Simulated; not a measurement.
# Which metal contacts puckered SnS? The Schottky-Mott estimate

If a metal and one layer of puckered SnS lined up by their vacuum levels alone, the barrier for electrons would be the work function less the affinity, and that for holes the ionisation energy less the work function. What does that give for common contact metals?

**Method.** Plane waves with PAW datasets (the program's set soft_2), PBE. Layers: cell and atoms relaxed with a dispersion term, band edges read against the vacuum level. Here the gap is 1.65 eV, the ionisation energy 4.73 eV and the affinity 3.08 eV. Metals: relaxed slabs of 7 layers at the tabulated experimental lattice constant, Fermi-Dirac smearing of 0.1 eV, Ni with spin. Labels allow 0.1 eV either way.

Results:

```
   metal  work function (eV)  barrier for electrons (eV)  barrier for holes (eV)           by the rule
Sc(0001)                3.59                        0.51                    1.14     favours electrons
 Al(111)                4.03                        0.95                    0.70         favours holes
Hf(0001)                4.33                        1.25                    0.40         favours holes
Ti(0001)                4.37                        1.29                    0.36         favours holes
 Ag(111)                4.49                        1.41                    0.24         favours holes
 Mo(110)                4.56                        1.48                    0.17         favours holes
 Cu(111)                4.82                        1.74                   −0.09   at the valence edge
  W(110)                4.84                        1.76                   −0.11  no barrier for holes
Ru(0001)                5.01                        1.93                   −0.28  no barrier for holes
 Ni(111)                5.06                        1.98                   −0.33  no barrier for holes
 Pd(111)                5.24                        2.16                   −0.51  no barrier for holes
 Au(111)                5.27                        2.19                   −0.54  no barrier for holes
 Pt(111)                5.71                        2.63                   −0.98  no barrier for holes
```

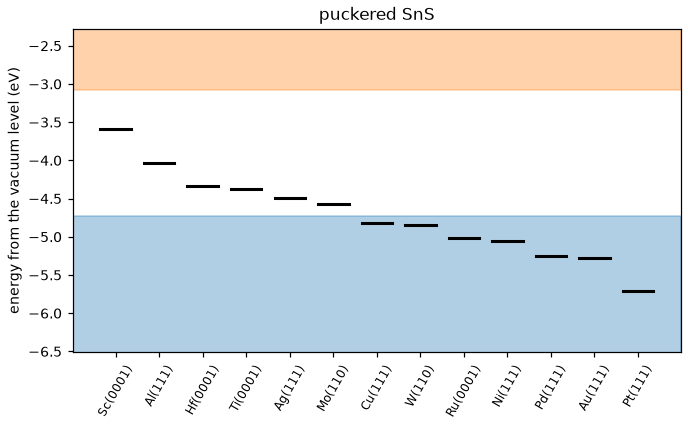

Fermi levels of the metals (black) against the layer's valence band (blue) and conduction band (orange).

What this shows: By the rule the Fermi level lies over the conduction edge for 0, inside the gap for 6 and under the valence edge for 7 of the 13 metals. The middle of the gap lies 3.91 eV under the vacuum level: metals with a smaller work function favour electrons, those with a larger one holes. Worked for Cu(111): 4.82 − 3.08 = 1.74 eV and 4.73 − 4.82 = −0.09 eV, which add up to the gap, 1.65 eV.

What the numbers leave out: This is the limit without any interaction. A real contact lowers the metal's work function by compressing its electron tail, moves charge and can pin the Fermi level, so barriers at bonded contacts depend far less on the metal; van der Waals contacts come nearer to the rule. The layer is built from a prototype, and its stability was not tested. PBE gaps usually lie under quasiparticle gaps, which makes the two barriers together too small, and a missing barrier can be an artefact of that. Spin-orbit coupling is left out. The table is a selection: not every member that was run is listed.

Measured cost of this study's runs, whether or not they are used above, on shared hosts:

| run | level | formula | atoms | k-mesh | cutoff | hardware | runs | wall time |
| --- | --- | --- | --- | --- | --- | --- | --- | --- |
| cell relaxation | PBE-D3(BJ) | SnS | 4 | 8×8×1 | 420 eV | 2 threads of AMD EPYC 7R43 (Zen 3) | 1 | 4.8 min |
| SCF, bands and DOS | PBE-D3(BJ) | SnS | 4 | 10×12×1 | 420 eV | 2 threads of AMD EPYC 7R43 (Zen 3) | 2 | 2.3 to 2.4 min each |
| SCF and bands | PBE-D3(BJ) | SnS | 4 | 10×12×1 | 420 eV | 2 threads of AMD EPYC 7R43 (Zen 3) | 3 | 48 s to 1.8 min each |
| SCF and bands | PBE, spin-orbit | SnS | 4 | 8×8×1 | 420 eV | 2 threads of AMD EPYC 7R43 (Zen 3) | 2 | 4.4 to 9 min each |
| SCF | PBE | Sc | 7 | 14×14×1 | 420 eV to 1350 eV | 2 threads of Intel Xeon 6975P-C (Granite Rapids) | 3 | 40 s to 3.2 min each |
| SCF | LDA | Sc | 7 | 14×14×1 | 420 eV to 1061.2 eV | 2 threads of Intel Xeon 6975P-C (Granite Rapids) | 2 | 42 s to 3.1 min each |
| SCF | PBEsol | Sc | 7 | 14×14×1 | 420 eV | 2 threads of Intel Xeon 6975P-C (Granite Rapids) | 1 | 42 s |
| SCF | RPBE | Sc | 7 | 14×14×1 | 420 eV | 2 threads of Intel Xeon 6975P-C (Granite Rapids) | 1 | 43 s |
| SCF | r2SCAN | Sc | 7 | 14×14×1 | 500 eV | 2 threads of Intel Xeon 6975P-C (Granite Rapids) | 1 | 67 s |
| relaxation of atoms | PBE | Sc | 7 | 14×14×1 | 420 eV | 2 threads of Intel Xeon 6975P-C (Granite Rapids) | 1 | 50 s |
| SCF | PBE | Al | 7 | 16×16×1 | 420 eV to 570 eV | 2 threads of Arm Neoverse V2 | 3 | 8.6 to 12 s each |
| SCF | LDA | Al | 7 | 16×16×1 | 420 eV to 598.7 eV | 2 threads of Arm Neoverse V2 | 2 | 8.1 to 12 s each |
| SCF | PBEsol | Al | 7 | 16×16×1 | 420 eV | 2 threads of Arm Neoverse V2 | 1 | 7.6 s |
| SCF | RPBE | Al | 7 | 16×16×1 | 420 eV | 2 threads of Arm Neoverse V2 | 1 | 7.6 s |
| SCF | r2SCAN | Al | 7 | 16×16×1 | 500 eV | 2 threads of Arm Neoverse V2 | 1 | 16 s |
| relaxation of atoms | PBE | Al | 7 | 16×16×1 | 420 eV | 2 threads of Arm Neoverse V2 | 1 | 13 s |
| SCF | PBE | Hf | 7 | 15×15×1 | 420 eV to 1230 eV | 4 threads of Intel Xeon 6975P-C (Granite Rapids) | 3 | 51 s to 2.9 min each |
| SCF | LDA | Hf | 7 | 15×15×1 | 420 eV to 789.1 eV | 4 threads of Intel Xeon 6975P-C (Granite Rapids) | 2 | 45 to 48 s each |
| SCF | PBEsol | Hf | 7 | 15×15×1 | 420 eV | 4 threads of Intel Xeon 6975P-C (Granite Rapids) | 1 | 49 s |
| SCF | RPBE | Hf | 7 | 15×15×1 | 420 eV | 4 threads of Intel Xeon 6975P-C (Granite Rapids) | 1 | 49 s |
| SCF | r2SCAN | Hf | 7 | 15×15×1 | 500 eV | 4 threads of Intel Xeon 6975P-C (Granite Rapids) | 1 | 85 s |
| relaxation of atoms | PBE | Hf | 7 | 15×15×1 | 420 eV | 4 threads of Intel Xeon 6975P-C (Granite Rapids) | 1 | 2.8 min |
| SCF | PBE, spin-orbit | Hf | 7 | 15×15×1 | 420 eV | 4 threads of Intel Xeon 6975P-C (Granite Rapids) | 1 | 5.3 min |
| SCF | PBE | Ti | 7 | 16×16×1 | 420 eV to 1230 eV | 2 threads of Arm Neoverse N1 | 3 | 63 s to 7.6 min each |
| SCF | LDA | Ti | 7 | 16×16×1 | 420 eV to 1142.9 eV | 2 threads of Arm Neoverse N1 | 2 | 63 s to 6.5 min each |
| SCF | PBEsol | Ti | 7 | 16×16×1 | 420 eV | 2 threads of Arm Neoverse N1 | 1 | 62 s |
| SCF | RPBE | Ti | 7 | 16×16×1 | 420 eV | 2 threads of Arm Neoverse N1 | 1 | 60 s |
| SCF | r2SCAN | Ti | 7 | 16×16×1 | 500 eV | 2 threads of Arm Neoverse N1 | 1 | 2.1 min |
| relaxation of atoms | PBE | Ti | 7 | 16×16×1 | 420 eV | 2 threads of Arm Neoverse N1 | 1 | 3.1 min |
| SCF | PBE | various | 7 | 16×16×1 to 18×18×1 | 420 eV to 1800 eV | 4 threads of Arm Neoverse N1 | 24 | 37 s to 23 min each |
| SCF | LDA | various | 7 | 16×16×1 to 18×18×1 | 420 eV to 1251.7 eV | 4 threads of Arm Neoverse N1 | 16 | 36 s to 5.9 min each |
| SCF | PBEsol | various | 7 | 16×16×1 to 18×18×1 | 420 eV | 4 threads of Arm Neoverse N1 | 8 | 37 s to 1.7 min each |
| SCF | RPBE | various | 7 | 16×16×1 to 18×18×1 | 420 eV | 4 threads of Arm Neoverse N1 | 8 | 36 s to 1.7 min each |
| SCF | r2SCAN | various | 7 | 16×16×1 to 18×18×1 | 500 eV | 4 threads of Arm Neoverse N1 | 8 | 73 s to 3.1 min each |
| relaxation of atoms | PBE | various | 7 | 16×16×1 to 18×18×1 | 420 eV | 4 threads of Arm Neoverse N1 | 8 | 82 s to 4.4 min each |
| SCF | PBE, spin-orbit | various | 7 | 16×16×1 to 17×17×1 | 420 eV | 4 threads of Arm Neoverse N1 | 7 | 4.8 to 13 min each |
| SCF | PBE, spin-polarised | Ni | 7 | 19×19×1 | 420 eV to 1400 eV | 4 threads of Arm Neoverse N1 | 2 | 2.9 to 15 min each |
| SCF | LDA, spin-polarised | Ni | 7 | 19×19×1 | 420 eV to 1333.4 eV | 4 threads of Arm Neoverse N1 | 2 | 3.7 to 14 min each |
| SCF | PBEsol, spin-polarised | Ni | 7 | 19×19×1 | 420 eV | 4 threads of Arm Neoverse N1 | 1 | 2.9 min |
| SCF | RPBE, spin-polarised | Ni | 7 | 19×19×1 | 420 eV | 4 threads of Arm Neoverse N1 | 1 | 2.8 min |
| SCF | r2SCAN, spin-polarised | Ni | 7 | 19×19×1 | 500 eV | 4 threads of Arm Neoverse N1 | 1 | 34 min |
| relaxation of atoms | PBE, spin-polarised | Ni | 7 | 19×19×1 | 420 eV | 4 threads of Arm Neoverse N1 | 1 | 4.9 min |

[Logs are printed without paths, hosts, clocks, repeated set-up lines and the standing remarks that a program may print on its own settings, such as how far it seeks lower states.]
